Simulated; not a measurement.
**NaYbS2: single-point calculation (part 1 of 2)**

The run: single-point calculation of NaYbS2 (4 atoms in the cell). Method and program: DFT PBE+U, scalar-relativistic, plane waves, PAW, Ueff = 7 eV on Yb f, spin-polarised.

It belongs to a series of runs on one base structure; here: coarse mesh, to find the state of the open shells. Figures and captions count atoms from 1; the log counts them from 0 in places.

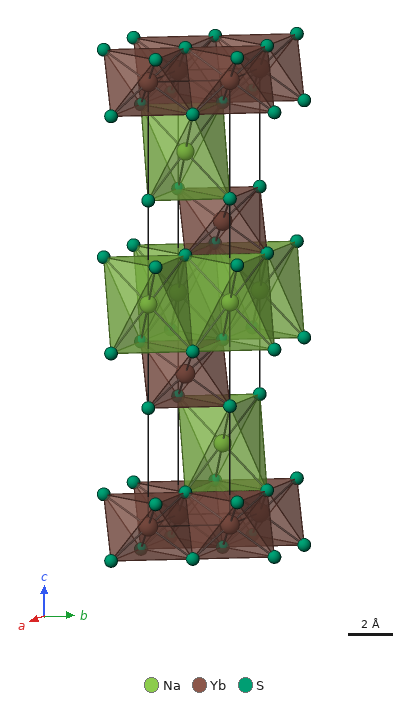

Figure 1. The structure (polyhedral view of the cell 3 times as large as that of the calculation, set on its symmetry axes, seen slightly off an axis; polyhedra are completed across the faces of the cell). An atom can appear more than once, as a periodic image.

### Key numbers

```json
{"quantity": "outcome", "value": "converged"}
{"quantity": "space group (tolerance 0.01 Å)", "value": "R-3m (166)"}
{"quantity": "electrons treated", "value": "45"}
{"quantity": "free energy", "value": "−17090.6995 eV"}
{"quantity": "Fermi energy", "value": "7.544 eV"}
{"quantity": "gap on the k-point mesh", "value": "0.74 eV"}
{"quantity": "net moment of the cell", "value": "1.00 μB"}
{"quantity": "integrated absolute moment", "value": "1.02 μB"}
{"quantity": "pressure", "value": "5.16 GPa"}
{"quantity": "largest force (length of the vector)", "value": "1.417 eV/Å"}
{"quantity": "hardware", "value": "4 threads of Arm Neoverse V1, 24 GiB of memory available, shared host"}
{"quantity": "wall time", "value": "9.8 s (CPU time 34 s)"}
{"quantity": "peak memory", "value": "0.45 GiB"}
```

### Remarks

DFT+U on an f shell has many self-consistent states, and spin–orbit coupling is left out here.

### Input
```yaml
crystal:
  lattice:
    - [1.9146240736, 1.1054087243, 6.9508160037]
    - [-1.9146240736, 1.1054087243, 6.9508160037]
    - [0.0, -2.2108174486, 6.9508160037]
  atoms:
    - { symbol: Na, position: [0.5, 0.5, 0.5] }
    - { symbol: Yb, position: [0.0, 0.0, 0.0], spin: 1.0 }
    - { symbol: S, position: [0.2667, 0.2667, 0.2667] }
    - { symbol: S, position: [0.7333, 0.7333, 0.7333] }
basis:
  ecutwfc: 420
  ecutrho_ratio: 4
kpoints:
  mp_grid: { grid: [4, 4, 4] }
hamiltonian:
  xc: pbe
  hubbard: { sites: [{ species: Yb, l: f, u_eff: 7.0 }] }
scf:
  occupations: { method: gaussian, width: 0.05 }
output:
  forces: true
  stress: true
  eigenvalues: true
  populations: true
  hubbard: { sites: [{ species: Yb, l: f }] }
magnetization:
  spin_polarized: true
```

Command:
```bash
dft run input.yaml --threads 4 --pin off --max-ram 9216MiB --backend cpu --events-out ev --progress --plain --runs-dir out
```

### Log
```
basis.fft_grid_basis auto: the FFT boxes are laid along the combinations [[1, 0, -1], [0, 1, -1], [0, 0, 1]] of the cell's own vectors, 3.829, 3.829 and 7.294 Å long. The dense box has 27×27×50 points. Along the cell's own vectors, as sized, it would have 50×50×50, 3.43 times as many. Of the 12 symmetry operations that the crystal satisfies within crystal.symmetry.tolerance (time reversal apart; of a slab, those that keep its plane) the dense box along the cell's own vectors carries 12, and the one as laid loses 8 of those. basis.fft_grid_basis: typed keeps the cell's own vectors: state it where this run's energies or levels are differenced outside the engine with another run's, or held beside a run that keeps those vectors.
Na: projections on atomic orbitals take those of the free atom [He] 2s2 2p6 3s1, of charge +0.00 (hamiltonian.pseudopotentials.projection_atoms); the dataset's partial waves leave at most 1.8e-8 of an orbital's norm unspanned inside its sphere
Yb: projections on atomic orbitals take those of the free atom [Kr 4d10] 4f14 5s2 5p6 5d0 6s2, of charge +0.00 (hamiltonian.pseudopotentials.projection_atoms); the dataset's partial waves leave at most 1.5e-4 of an orbital's norm unspanned inside its sphere
S: projections on atomic orbitals take those of the free atom [Ne] 3s2 3p4, of charge +0.00 (hamiltonian.pseudopotentials.projection_atoms); the dataset's partial waves leave at most 1.6e-7 of an orbital's norm unspanned inside its sphere
Engine: dft, aarch64-unknown-linux-gnu
Pseudopotentials: kind: paw
Pseudopotential: Na, paw, valence charge 9, recommended cutoff 420 eV (normal), Na.paw
Pseudopotential: Yb, paw, valence charge 24, recommended cutoff 420 eV (normal), Yb.paw
Pseudopotential: S, paw, valence charge 6, recommended cutoff 420 eV (normal), S.paw
Functional definition: PBE
  parameter kappa = 0.804
  parameter beta = 0.06672455060314922
  exchange = pbe_x(kappa = kappa, mu = beta*pi^2/3)
  correlation = pbe_c(beta = beta)
Crystal: 4 atoms, lattice volume = 88.266 Å³
Basis set: ecut = 420 eV, 1733 PW (Γ), FFT grids on a1−a3, a2−a3, a3, exchange–correlation on 54×54×100 points (8 copies of the dense FFT grid, shifted against one another)
Bands: 31, of which v1, the nominal top of the filled ones, is band 23 counted from 1 (22 counted from 0)
Symmetry: 12 space group operations
Space group: R-3m (ITA 166), of the structure as read, at distance tolerance 4.5e-5 Å
Magnetic group: BNS 166.97 (UNI 1327), of the structure as read, at distance tolerance 4.5e-5 Å
k-points: 13 of 64
Non-local potential: Na, projectors of the file, l = 0: 3, l = 1: 2, l = 2: 1
Non-local potential: Yb, projectors of the file, l = 0: 3, l = 1: 2, l = 2: 2, l = 3: 3
Non-local potential: S, projectors of the file, l = 0: 2, l = 1: 2, l = 2: 2
PAW form: soft (Blöchl's): semilocal exchange-correlation on the pseudo side does not see the compensation charge
PAW one-centre angular grid: Na, 110 points (default); XC on 64 Gauss nodes
PAW one-centre angular grid: Yb, 590 points (default); XC on 64 Gauss nodes
PAW one-centre angular grid: S, 110 points (default); XC on 64 Gauss nodes
Initial density: superposition of atomic densities (chi_scale 0.1, normalization cell, long waves kept (reshape's long-wave potential 0.23 eV rms))
Initial wavefunctions: pseudopotential atomic-orbital guess
Functional: x = pbe(κ = 0.804, μ = 0.2195149727645171), c = pbe(β = 0.06672455060314922)
SCF iter   1: F=—  HF=-17090.504061 eV  |F-HF|=—  |Δ(HF+E_count)|=         —  Δρ=3.43e-2 (↑3.43e-2 ↓3.41e-2)  dr2=4.61e0  dr2_m=1.96e-4  M=1.000 μB ∫|m|=1.000 μB  β_m=0.30  ethr=3.10e-3  ⟨swp⟩=6.1  Hψ=3495  notcnv=0
preconditioner: auto → Kerker (q_TF=auto, 2.439 Å⁻¹)  [metal: Δε(μ)=0.022 eV  Ē_g=12.794 eV  σ=0.050 eV  W_gap=0.24  n_scr=28 (ndim 8)  ℏωp=23.4 eV  f_vac=0.000  D(μ)=1.24/eV (n_scr^D=2)]
spin=Collinear: Kerker preconditioning applied to the charge; magnetization (m = ρ↑ − ρ↓) channel mixes plain (no charge-response kernel on spin).
SCF iter   2: F=—  HF=-17090.442048 eV  |F-HF|=—  |Δ(HF+E_count)|=   6.20e-2  Δρ=2.04e-2 (↑2.02e-2 ↓2.04e-2)  dr2=2.13e0  dr2_m=2.27e-4  M=1.000 μB ∫|m|=1.001 μB  β_m=0.40  ethr=3.10e-3  ⟨swp⟩=2.3  Hψ=1613  notcnv=0
preconditioner: auto → Resta (q_TF=auto, 2.439 Å⁻¹)  ε∞=3.9  [insulator: Δε(μ)=2.689 eV  Ē_g=13.734 eV  σ=0.050 eV  W_gap=1.00  n_scr=28 (ndim 8)  ℏωp=23.4 eV  f_vac=0.000  D(μ)=0.00/eV (n_scr^D=0)  ε∞_Penn≈3.9]
spin=Collinear: Resta preconditioning applied to the charge; magnetization (m = ρ↑ − ρ↓) channel mixes plain (no charge-response kernel on spin).
SCF iter   3: F=—  HF=-17090.591834 eV  |F-HF|=—  |Δ(HF+E_count)|=   1.50e-1  Δρ=1.20e-2 (↑1.03e-2 ↓1.20e-2)  dr2=6.25e-1  dr2_m=1.19e-3  M=1.000 μB ∫|m|=1.009 μB  β_m=0.51  ethr=3.10e-3  ⟨swp⟩=2.4  Hψ=1410  notcnv=0  defer=1
SCF iter   4: F=—  HF=-17090.614943 eV  |F-HF|=—  |Δ(HF+E_count)|=   2.31e-2  Δρ=3.05e-3 (↑3.05e-3 ↓2.95e-3)  dr2=2.65e-2  dr2_m=3.87e-5  M=1.000 μB ∫|m|=1.017 μB  β_m=0.67  ethr=1.39e-3  ⟨swp⟩=3.4  Hψ=1796  notcnv=0  defer=2
SCF iter   5: F=—  HF=-17090.630449 eV  |F-HF|=—  |Δ(HF+E_count)|=   1.55e-2  Δρ=1.24e-3 (↑1.09e-3 ↓1.24e-3)  dr2=5.09e-3  dr2_m=3.35e-5  M=1.000 μB ∫|m|=1.004 μB  β_m=0.83  ethr=5.90e-5  ⟨swp⟩=2.3  Hψ=1828  notcnv=0
SCF iter   6: F=—  HF=-17090.635398 eV  |F-HF|=—  |Δ(HF+E_count)|=   4.95e-3  Δρ=7.22e-4 (↑3.06e-4 ↓7.22e-4)  dr2=1.81e-3  dr2_m=7.97e-5  M=1.000 μB ∫|m|=1.000 μB  β_m=0.80  ethr=1.13e-5  ⟨swp⟩=2.6  Hψ=1530  notcnv=0
SCF iter   7: F=—  HF=-17090.635329 eV  |F-HF|=—  |Δ(HF+E_count)|=   6.88e-5  Δρ=1.71e-4 (↑1.71e-4 ↓1.25e-4)  dr2=5.88e-5  dr2_m=5.72e-6  M=1.000 μB ∫|m|=1.000 μB  β_m=0.90  ethr=4.03e-6  ⟨swp⟩=2.8  Hψ=1385  notcnv=0
SCF iter   8: F=—  HF=-17090.635523 eV  |F-HF|=—  |Δ(HF+E_count)|=   1.94e-4  Δρ=5.19e-5 (↑4.94e-5 ↓5.19e-5)  dr2=1.08e-5  dr2_m=2.68e-8  M=1.000 μB ∫|m|=1.000 μB  β_m=0.89  ethr=1.31e-7  ⟨swp⟩=2.0  Hψ=1393  notcnv=0
SCF iter   9: F=—  HF=-17089.352672 eV  |F-HF|=—  |Δ(HF+E_count)|=         —  Δρ=1.00e-1 (↑5.78e-2 ↓1.00e-1)  dr2=2.02e0  dr2_m=5.02e0  M=-0.750 μB ∫|m|=0.750 μB  β_m=0.89  ethr=2.40e-8  ⟨swp⟩=2.0  Hψ=1383  notcnv=0
Mixer restart at iter 9: flushing history
SCF iter  10: F=—  HF=-17091.657084 eV  |F-HF|=—  |Δ(HF+E_count)|=    2.30e0  Δρ=3.48e-2 (↑3.48e-2 ↓1.08e-2)  dr2=1.26e0  dr2_m=1.52e-1  M=-0.939 μB ∫|m|=0.944 μB  β_m=0.89  ethr=2.40e-8  ⟨swp⟩=9.5  Hψ=5422  notcnv=0
SCF iter  11: F=—  HF=-17096.642907 eV  |F-HF|=—  |Δ(HF+E_count)|=    4.99e0  Δρ=7.99e-2 (↑7.99e-2 ↓3.33e-2)  dr2=9.58e0  dr2_m=4.56e-1  M=-0.567 μB ∫|m|=0.576 μB  β_m=0.59  ethr=2.40e-8  ⟨swp⟩=6.9  Hψ=4982  notcnv=0  recentre
SCF iter  12: F=—  HF=-17090.086962 eV  |F-HF|=—  |Δ(HF+E_count)|=    6.56e0  Δρ=1.17e-2 (↑1.17e-2 ↓3.61e-3)  dr2=2.08e-1  dr2_m=1.49e-2  M=-0.750 μB ∫|m|=0.762 μB  β_m=0.79  ethr=2.40e-8  ⟨swp⟩=8.1  Hψ=5116  notcnv=0
SCF iter  13: F=—  HF=-17090.352300 eV  |F-HF|=—  |Δ(HF+E_count)|=   2.65e-1  Δρ=1.73e-2 (↑1.73e-2 ↓1.27e-2)  dr2=6.32e-1  dr2_m=7.15e-3  M=-0.750 μB ∫|m|=0.768 μB  β_m=0.66  ethr=2.40e-8  ⟨swp⟩=7.3  Hψ=4904  notcnv=0  recentre
SCF iter  14: F=—  HF=-17090.123069 eV  |F-HF|=—  |Δ(HF+E_count)|=   2.29e-1  Δρ=4.35e-3 (↑4.35e-3 ↓9.50e-4)  dr2=1.67e-2  dr2_m=4.49e-3  M=-0.750 μB ∫|m|=0.762 μB  β_m=0.80  ethr=2.40e-8  ⟨swp⟩=6.9  Hψ=4581  notcnv=0
SCF iter  15: F=—  HF=-17090.129907 eV  |F-HF|=—  |Δ(HF+E_count)|=   6.84e-3  Δρ=1.72e-3 (↑6.68e-4 ↓1.72e-3)  dr2=7.81e-4  dr2_m=1.09e-3  M=-0.739 μB ∫|m|=0.752 μB  β_m=0.89  ethr=2.40e-8  ⟨swp⟩=6.1  Hψ=3614  notcnv=0
SCF iter  16: F=—  HF=-17090.123407 eV  |F-HF|=—  |Δ(HF+E_count)|=   6.50e-3  Δρ=1.33e-3 (↑1.23e-3 ↓1.33e-3)  dr2=4.73e-5  dr2_m=1.32e-3  M=-0.696 μB ∫|m|=0.709 μB  β_m=0.94  ethr=2.40e-8  ⟨swp⟩=3.4  Hψ=1929  notcnv=0
SCF iter  17: F=—  HF=-17090.122314 eV  |F-HF|=—  |Δ(HF+E_count)|=   1.09e-3  Δρ=1.14e-4 (↑1.14e-4 ↓9.24e-5)  dr2=9.34e-6  dr2_m=6.89e-6  M=-0.686 μB ∫|m|=0.697 μB  β_m=0.97  ethr=2.40e-8  ⟨swp⟩=3.3  Hψ=1841  notcnv=0
Initial density: handed on by an earlier stage of this run
```
